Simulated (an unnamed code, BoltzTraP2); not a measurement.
**Ba2TeS (invented, alpha-NaFeO2 type): deformation potentials from strained cells**

Wanted: volume and shear deformation potentials of Ba2TeS (invented, alpha-NaFeO2 type), with elastic constants from the same runs. The cell was relaxed beforehand at this level; its volume lies 8.2 % under that of the starting entry.

Main program and level: unnamed code; DFT LDA, scalar-relativistic, plane waves, PAW.

### Step 1. Starting point

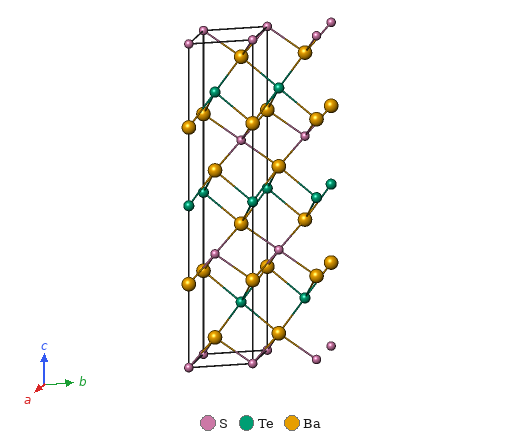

The cell as given, slightly off an axis (sulfur pink, tellurium teal, barium orange). 1×2×1 cells are drawn. This picture shows the conventional cell, with its axes. Bonds to atoms that aren't drawn are left out. Some periodic images of atoms are drawn too.

### Step 2. Tight relaxation

The runs that follow take small differences, which need a base closer to rest than an ordinary relaxation gives.

File input.yaml:

```yaml
crystal:
  lattice:
    - [2.3125812131, 1.3351693859, 7.6249972134]
    - [-2.3125812131, 1.3351693859, 7.6249972134]
    - [0.0, -2.6703387718, 7.6249972134]
  atoms:
    - { symbol: S, position: [1.0, 0.0, 0.0] }
    - { symbol: Te, position: [0.5, 0.5, 0.5] }
    - { symbol: Ba, position: [0.2578414583, 0.2578414583, 0.2578414583] }
    - { symbol: Ba, position: [0.7421585417, 0.7421585417, 0.7421585417] }
kpoints:
  mp_grid: { grid: [9, 9, 9] }
hamiltonian:
  xc: lda
scf:
  occupations: { method: fixed }
output:
  forces: true
  stress: true
  eigenvalues: true
relax:
  adjacent_minimum: "off"
  f_tol: 0.001
  max_steps: 60
  cell: { stress_tol: 0.01 }
```

Run with:

```bash
dft run input.yaml --threads 2 --pin off --max-ram 5120MiB --backend cpu --events-out ev --progress --plain --runs-dir out
```

Numbers of over 12 decimals in the logs are rounded to 6 here.

What it wrote:

```text
[...]
cell:  # Å, volume = 141.2385 Å³
    - [2.312852, 1.335326, 7.621966]
    - [-2.312852, 1.335326, 7.621966]
    - [0, -2.670651, 7.621966]
  atoms:
    - { symbol: S, position: [1.0, -5.551115123125783e-17, 0.0] }
    - { symbol: Te, position: [0.5, 0.5, 0.5] }
    - { symbol: Ba, position: [0.257834, 0.257834, 0.257834] }
    - { symbol: Ba, position: [0.742166, 0.742166, 0.742166] }
[key lines of the parts left out:]
SCF converged after 6 iterations
Free energy (F): -19263.757292 eV
Fermi energy:    6.828723 eV
P = ⅓ Tr σ = 0.0008 GPa (0.008 kbar)
```

The job ended after 47 s (2 threads of Arm Neoverse V1, shared host; peak memory 0.57 GiB; 93 s of CPU time).

Little changed from the start: no atom moved by 0.005 Å and no cell edge by 0.1 %.

This step gave:

```
free energy                         : -19263.7573 eV
pressure                            : 7.89e-4 GPa
energy per atom                     : -4815.9393 eV
volume per atom                     : 35.31 Å³
VBM k                               : 0, 0, 0
CBM k                               : 0.1111, -0.4444, -0.4444
gap on the ground-state mesh        : 1.352 eV
direct gap on the ground-state mesh : 1.670 eV
```

### Step 3. Curvature at the band edges

Central differences along 13 directions give the curvature at each extremum. Two step lengths are used, which the caption names.

File input.yaml:

```yaml
crystal:
  lattice:
    - [2.3128516289, 1.3353255105, 7.6219660918]
    - [-2.3128516289, 1.3353255105, 7.6219660918]
    - [0.0, -2.670651021, 7.6219660918]
  atoms:
    - { symbol: S, position: [1.0, 0.0, 0.0] }
    - { symbol: Te, position: [0.5, 0.5, 0.5] }
    - { symbol: Ba, position: [0.2578335568, 0.2578335568, 0.2578335568] }
    - { symbol: Ba, position: [0.7421664432, 0.7421664432, 0.7421664432] }
kpoints:
  mp_grid: { grid: [9, 9, 9] }
hamiltonian:
  xc: lda
scf:
  occupations: { method: gaussian, width: 0.01 }
  n_extra_bands: 10
output:
  eigenvalues: true
  eigenstates:
    kpoints:
      - [0.0, -0.5, -0.5]
      - [0.002944814, -0.502944814, -0.5]
      - [0.001700189, -0.498299811, -0.503400378]
      - [0.009704589, -0.490295411, -0.490295411]
      - [0.003284513, -0.500880083, -0.502404431]
      - [0.000880083, -0.503284513, -0.497595569]
      - [0.008944478, -0.495220118, -0.49313782]
      - [-0.004779882, -0.508944478, -0.50686218]
      [... 151 more points cut here ...]
checkpoint:
  read: start.run
  write: ck
  compress: false
  write_wavefunctions: false
  write_every: 100000
```

What it wrote:

```text
[...]
Crystal: 4 atoms, lattice volume = 141.239 Å³
Basis set: ecut = 420 eV, 2779 PW (Γ), FFT grids on a1−a3, a2−a3, a3
Bands: 31, of which v1, the nominal top of the filled ones, is band 21 counted from 1 (20 counted from 0)
Symmetry: 12 space group operations
[...]
k-points: 85 of 729
[...]
--- Band table (eV; the first three rows and the last of 85) ---
  k-point 0: bands = [... 17 lower, 5.1540, 6.5054, 6.8287, 6.8287, 9.6753, 9.8314, 9.8314, 9.9394, ... 6 higher]
  k-point 1: bands = [... 17 lower, 5.2065, 6.2694, 6.4916, 6.7330, 9.6728, 9.9132, 10.0920, 10.2502, ... 6 higher]
  k-point 2: bands = [... 17 lower, 5.2689, 5.8575, 6.1709, 6.5380, 9.3916, 10.3121, 10.6370, 10.7590, ... 6 higher]
  k-point 84: bands = [... 17 lower, 5.2906, 5.7846, 6.3883, 6.4995, 9.4789, 10.0403, 10.4154, 10.7412, ... 6 higher]
[key lines of the parts left out:]
SCF converged after 3 iterations
Free energy (F): -19263.757292 eV
Fermi energy:    7.504584 eV
```

Elapsed: 26 s, on 2 threads; peak memory 0.6 GiB.

Numbers from this step:

| Quantity | Value |
| --- | --- |
| gap | 1.319 eV |
| least direct gap at the extrema | 1.639 eV |

Principal masses from central differences at 0.008 and 0.03 1/Å; none where several bands meet, where no mass tensor could be fitted or where the gap at the point is too small for a parabola; further search points (duplicates, points on the flank of a listed extremum, points without a mass tensor) are left out. Band extrema:

```csv
band,point,k1,k2,k3,valleys in the zone,degeneracy,E - E_VBM (eV),direct gap there (eV),m1 (m_e),m2 (m_e),m3 (m_e),DOS mass of one valley (m_e),conductivity mass (m_e),non-parabolicity (1/eV)
conduction,F,0,-0.5,-0.5,3,1,1.319,1.639,0.261,0.293,1.33,0.467,0.375,-
valence,Γ,0,0,0,1,2,0,2.847,-,-,-,-,-,-
```

The refined gap is 1.319 eV, 32 meV under the value on the ground-state mesh, which misses an extremum. Spin–orbit coupling is left out, and with these heavy atoms it can move the edges and change the masses.

### Step 4. Strained cell: uniform, +0.5 %

Uniform scaling of the cell gives the volume potentials and the stiffness against it.

The cell differs from the one that the last finished run ended in (a 8.076 → 8.117 Å, b 8.076 → 8.117 Å, c 8.076 → 8.117 Å).

File input.yaml:

```yaml
crystal:
  lattice:
    - [2.324415887, 1.3420021381, 7.6600759223]
    - [-2.324415887, 1.3420021381, 7.6600759223]
    - [0.0, -2.6840042761, 7.6600759223]
  atoms:
    - { symbol: S, position: [1.0, 0.0, 0.0] }
    - { symbol: Te, position: [0.5, 0.5, 0.5] }
    - { symbol: Ba, position: [0.2578335568, 0.2578335568, 0.2578335568] }
    - { symbol: Ba, position: [0.7421664432, 0.7421664432, 0.7421664432] }
kpoints:
  mp_grid: { grid: [6, 6, 6] }
hamiltonian:
  xc: lda
scf:
  occupations: { method: gaussian, width: 0.01 }
  n_extra_bands: 8
output:
  forces: true
  stress: true
  eigenvalues: true
  eigenstates:
    kpoints: [[0.0, 0.5, 0.5], [0.5, 0.0, 0.5], [0.5, 0.5, 0.0], [0.0, 0.0, 0.0]]
  write_potential: true
  volumetric_format: npy
relax:
  adjacent_minimum: "off"
  f_tol: 0.002
  max_steps: 30
```

What it wrote:

```text
[...]
--- Relaxed structure (4 steps of the walk, 3 accepted, 0 SCFs on fresh bases) ---
  F+E_penalty+E_count = -19263.75250832 eV   max|allowed force component| = 4.159e-5 eV/Å
  atoms:
    - { symbol: S, position: [1.0, 0.0, 0.0] }
    - { symbol: Te, position: [0.500000, 0.500000, 0.500000] }
    - { symbol: Ba, position: [0.257758, 0.257758, 0.257758] }
    - { symbol: Ba, position: [0.742242, 0.742242, 0.742242] }
[key lines of the parts left out:]
SCF converged after 2 iterations
Free energy (F): -19263.752508 eV
Fermi energy:    7.342386 eV
P = ⅓ Tr σ = -0.6022 GPa (-6.022 kbar)
```

Wall time 17 s (2 threads); peak memory 0.45 GiB.

Hardly anything moved in the relaxation; the energy changed by under 0.2 meV an atom.

From the run's Fermi level; bands 1 to 21 are filled. Levels at the listed points:

```csv
k1,k2,k3,band 19 (eV),band 20 (eV),band 21 (eV),band 22 (eV),band 23 (eV),band 24 (eV)
0,0.5,0.5,-1.749,-1.206,-0.9977,0.6767,3.687,4.166
0.5,0,0.5,-1.749,-1.206,-0.9977,0.6767,3.687,4.166
0.5,0.5,0,-1.749,-1.206,-0.9977,0.6767,3.687,4.166
0,0,0,-0.9951,-0.6767,-0.6767,2.125,2.336,2.336
```

The pressure is -0.60 GPa.

### Step 5. Strained cell: uniform, -0.5 %

The same strain reversed: the difference of the two runs gives the linear term.

The cell differs from the one that the last finished run ended in (a 8.117 → 8.036 Å, b 8.117 → 8.036 Å, c 8.117 → 8.036 Å).

input.yaml, as its differences from that of step 4:

```diff
@@ -2,5 +2,5 @@
   lattice:
-    - [2.324415887, 1.3420021381, 7.6600759223]
-    - [-2.324415887, 1.3420021381, 7.6600759223]
-    - [0.0, -2.6840042761, 7.6600759223]
+    - [2.3012873707, 1.328648883, 7.5838562614]
+    - [-2.3012873707, 1.328648883, 7.5838562614]
+    - [0.0, -2.6572977659, 7.5838562614]
   atoms:
```

What it wrote:

```text
[...]
Crystal: 4 atoms, lattice volume = 139.131 Å³
Basis set: ecut = 420 eV, 2731 PW (Γ), FFT grids on a1−a2, a2, −a2+a3
Bands: 29, of which v1, the nominal top of the filled ones, is band 21 counted from 1 (20 counted from 0)
Symmetry: 12 space group operations
[...]
k-points: 32 of 216
[...]
--- Relaxed structure (4 steps of the walk, 3 accepted, 0 SCFs on fresh bases) ---
  F+E_penalty+E_count = -19263.75221773 eV   max|allowed force component| = 1.320e-5 eV/Å
  atoms:
    - { symbol: S, position: [1.000000, 0.0, 0.0] }
    - { symbol: Te, position: [0.5, 0.5, 0.500000] }
    - { symbol: Ba, position: [0.257898, 0.257898, 0.257898] }
    - { symbol: Ba, position: [0.742102, 0.742102, 0.742102] }
[key lines of the parts left out:]
SCF converged after 2 iterations
Free energy (F): -19263.752218 eV
Fermi energy:    7.637774 eV
P = ⅓ Tr σ = 0.6582 GPa (6.582 kbar)
```

Run time: 17 s. Hardware: 2 threads; peak memory 0.45 GiB.

Hardly anything moved in the relaxation; the energy changed by under 0.2 meV an atom.

From the run's Fermi level; bands 1 to 21 are filled. Levels at the listed points:

```csv
k1,k2,k3,band 19 (eV),band 20 (eV),band 21 (eV),band 22 (eV),band 23 (eV),band 24 (eV)
0,0.5,0.5,-1.704,-1.169,-0.959,0.6416,3.763,4.279
0.5,0,0.5,-1.704,-1.169,-0.959,0.6416,3.763,4.279
0.5,0.5,0,-1.704,-1.169,-0.959,0.6416,3.763,4.279
0,0,0,-0.9697,-0.6415,-0.6415,2.241,2.35,2.35
```

The pressure is 0.66 GPa.

### Step 6. Strained cell: along x, +0.5 %

A stretch along x gives the potentials and stresses for that axis.

The cell differs from the one that the last finished run ended in (a 8.036 → 8.080 Å, b 8.036 → 8.080 Å, c 8.036 → 8.076 Å).

input.yaml, as its differences from that of step 5:

```diff
@@ -2,5 +2,5 @@
   lattice:
-    - [2.3012873707, 1.328648883, 7.5838562614]
-    - [-2.3012873707, 1.328648883, 7.5838562614]
-    - [0.0, -2.6572977659, 7.5838562614]
+    - [2.324415887, 1.3353255105, 7.6219660918]
+    - [-2.324415887, 1.3353255105, 7.6219660918]
+    - [0.0, -2.670651021, 7.6219660918]
   atoms:
```

What it wrote:

```text
[...]
Crystal: 4 atoms, lattice volume = 141.945 Å³
Basis set: ecut = 420 eV, 2811 PW (Γ), FFT grids on a1−a2, a2, −a2+a3
Bands: 29, of which v1, the nominal top of the filled ones, is band 21 counted from 1 (20 counted from 0)
Symmetry: 4 space group operations
[...]
k-points: 68 of 216
[...]
--- Relaxed structure (3 steps of the walk, 3 accepted, 0 SCFs on fresh bases) ---
  F+E_penalty+E_count = -19263.75579790 eV   max|allowed force component| = 5.971e-4 eV/Å
  atoms:
    - { symbol: S, position: [1.0, 0.0, 5.551115123125783e-17] }
    - { symbol: Te, position: [0.5, 0.5, 0.5] }
    - { symbol: Ba, position: [0.257579, 0.257579, 0.258309] }
    - { symbol: Ba, position: [0.742421, 0.742421, 0.741691] }
[key lines of the parts left out:]
SCF converged after 4 iterations
Free energy (F): -19263.755798 eV
Fermi energy:    7.441283 eV
P = ⅓ Tr σ = -0.2016 GPa (-2.016 kbar)
```

The job ended after 29 s (2 threads; peak memory 0.55 GiB; 57 s of CPU time).

Hardly anything moved in the relaxation; the energy changed by under 0.2 meV an atom.

From the run's Fermi level; bands 1 to 21 are filled. Levels at the listed points:

```csv
k1,k2,k3,band 19 (eV),band 20 (eV),band 21 (eV),band 22 (eV),band 23 (eV),band 24 (eV)
0,0.5,0.5,-1.74,-1.195,-0.9845,0.6645,3.712,4.198
0.5,0,0.5,-1.74,-1.195,-0.9845,0.6645,3.712,4.198
0.5,0.5,0,-1.728,-1.192,-1.004,0.6625,3.71,4.21
0,0,0,-0.984,-0.6811,-0.6625,2.175,2.313,2.35
```

### Step 7. Strained cell: along x, -0.5 %

The same strain reversed: the difference of the two runs gives the linear term.

The cell differs from the one that the last finished run ended in (γ 33.4 → 33.1°; other edges change by under 0.2 %).

input.yaml, as its differences from that of step 6:

```diff
@@ -2,4 +2,4 @@
   lattice:
-    - [2.324415887, 1.3353255105, 7.6219660918]
-    - [-2.324415887, 1.3353255105, 7.6219660918]
+    - [2.3012873707, 1.3353255105, 7.6219660918]
+    - [-2.3012873707, 1.3353255105, 7.6219660918]
     - [0.0, -2.670651021, 7.6219660918]
```

What it wrote:

```text
[...]
Crystal: 4 atoms, lattice volume = 140.532 Å³
Basis set: ecut = 420 eV, 2771 PW (Γ), FFT grids on a1−a2, a2, −a2+a3
Bands: 29, of which v1, the nominal top of the filled ones, is band 21 counted from 1 (20 counted from 0)
Symmetry: 4 space group operations
[...]
k-points: 68 of 216
[...]
--- Relaxed structure (2 steps of the walk, 2 accepted, 0 SCFs on fresh bases) ---
  F+E_penalty+E_count = -19263.75570709 eV   max|allowed force component| = 7.777e-4 eV/Å
  atoms:
    - { symbol: S, position: [1.000000, 1.1102230246251565e-16, 5.551115123125783e-17] }
    - { symbol: Te, position: [0.500000, 0.500000, 0.500000] }
    - { symbol: Ba, position: [0.258035, 0.258035, 0.257450] }
    - { symbol: Ba, position: [0.741965, 0.741965, 0.742550] }
[key lines of the parts left out:]
SCF converged after 4 iterations
Free energy (F): -19263.755707 eV
Fermi energy:    7.545279 eV
P = ⅓ Tr σ = 0.2187 GPa (2.187 kbar)
```

Run time: 20 s. Hardware: 2 threads; peak memory 0.52 GiB.

Hardly anything moved in the relaxation; the energy changed by under 0.2 meV an atom.

From the run's Fermi level; bands 1 to 21 are filled. Levels at the listed points:

```csv
k1,k2,k3,band 19 (eV),band 20 (eV),band 21 (eV),band 22 (eV),band 23 (eV),band 24 (eV)
0,0.5,0.5,-1.723,-1.19,-0.9814,0.6457,3.73,4.234
0.5,0,0.5,-1.723,-1.19,-0.9814,0.6457,3.73,4.234
0.5,0.5,0,-1.736,-1.192,-0.9612,0.6475,3.731,4.224
0,0,0,-0.9901,-0.6646,-0.6457,2.185,2.326,2.364
```

(Part 1 of 2 ends here.)

[Launcher and loader lines and one remark on files are left out of these logs.]

[Logs are printed without paths, hosts, clocks, repeated set-up lines and the standing remarks that a program may print on its own settings, such as how far it seeks lower states.]

[Hosts, paths, dates, database ids (printed as entryN), source tags and the programs' standing remarks are cut or masked in the printed files.]
